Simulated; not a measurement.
**B$_{2}$H$_{4}$OSi: density, localisation and related maps**

```xyz
8

B    -0.5938    1.5130   -0.3680
Si    0.6237   -0.0161   -0.2448
B    -0.0146   -1.7527    0.3690
O     0.5101   -0.9581    1.2845
H    -0.5697    2.2387   -1.3097
H    -1.4416    1.6618    0.4515
H     2.0498    0.1004   -0.6252
H    -0.4718   -2.8443    0.3868
```

The calculation used RKS B3LYP-D4/def2-mTZVP.

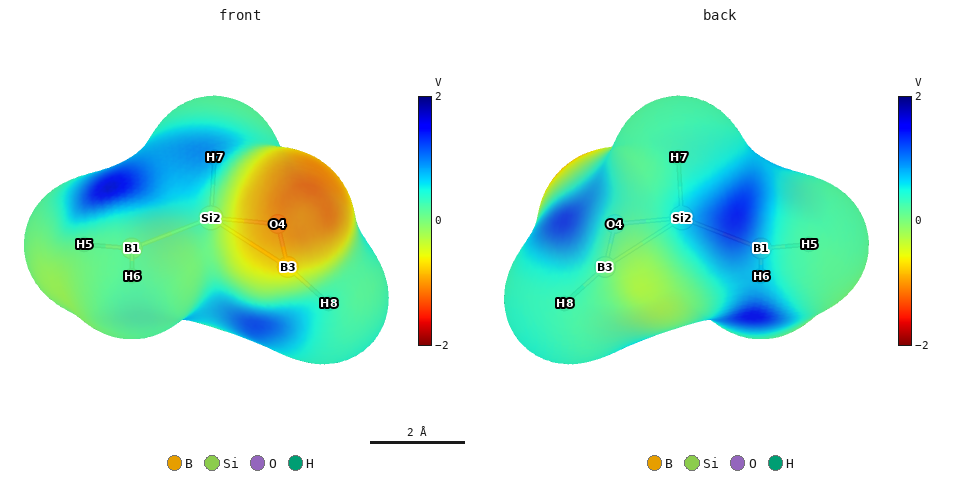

Figure 1. The molecular electrostatic potential painted on the density surface at 0.002 e/bohr³, seen from the front and from behind; the colour scale runs from red (negative) to blue (positive).

> Where is the surface potential most negative and most positive?

The most negative region (about −1.2 V, or −28 kcal/mol for a unit charge) lies over O4, the most positive (about +1.6 V, or +37 kcal/mol for a unit charge) over B1. O4 is a likely acceptor of a hydrogen bond.

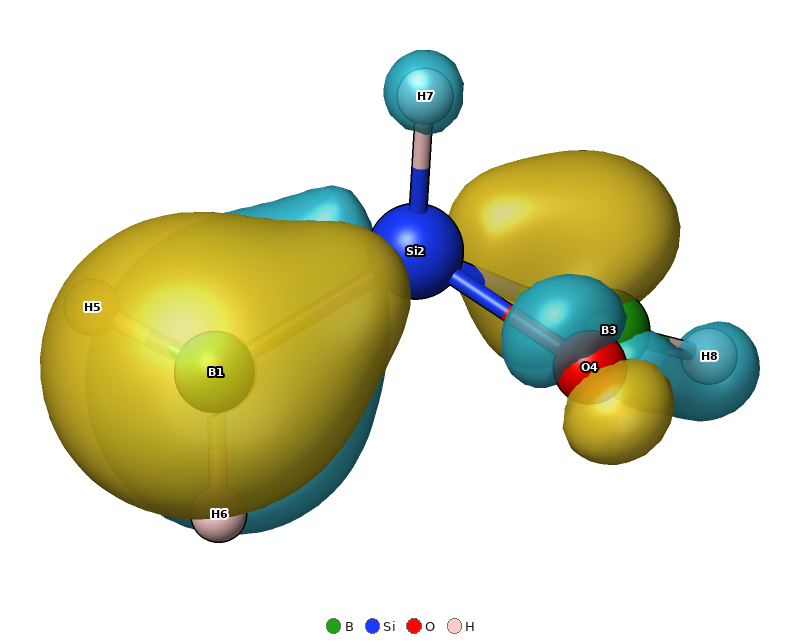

Figure 2. The LUMO at ±0.1 Å⁻³ᐟ² (yellow and cyan are the two phases), seen at a tilt.

> What is the character of this orbital?

By Hirshfeld shares it lies mainly on B1 (about 55 %), Si2 (about 20 %) and B3 (about 10 %). Its energy is −2.81 eV.

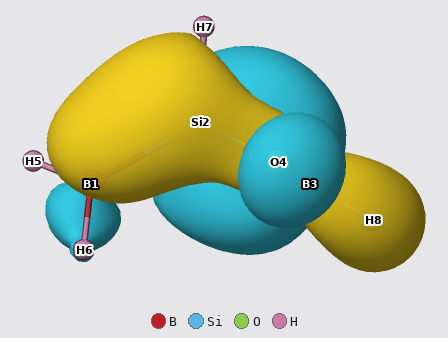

Figure 3. The HOMO at ±0.08 Å⁻³ᐟ² (yellow and cyan are the two phases), seen across its widest extent.

> Where does this orbital lie, and at what energy?

By Hirshfeld shares it lies mainly on Si2 (about 40 %), B3 (about 25 %), O4 (about 20 %) and B1 (about 10 %). Its energy is −6.76 eV.

Timing: the B3LYP-D4/def2-mTZVP relaxation behind this (8 atoms in its input) took 33 s on 2 threads of Arm Neoverse V1, with a peak memory of 0.18 GiB. Launch command: `dft run input.yaml --threads 2 --pin off --max-ram 3072MiB --backend cpu --events-out ev --progress --plain --runs-dir out`. The host was shared with other jobs. The program was a development build.
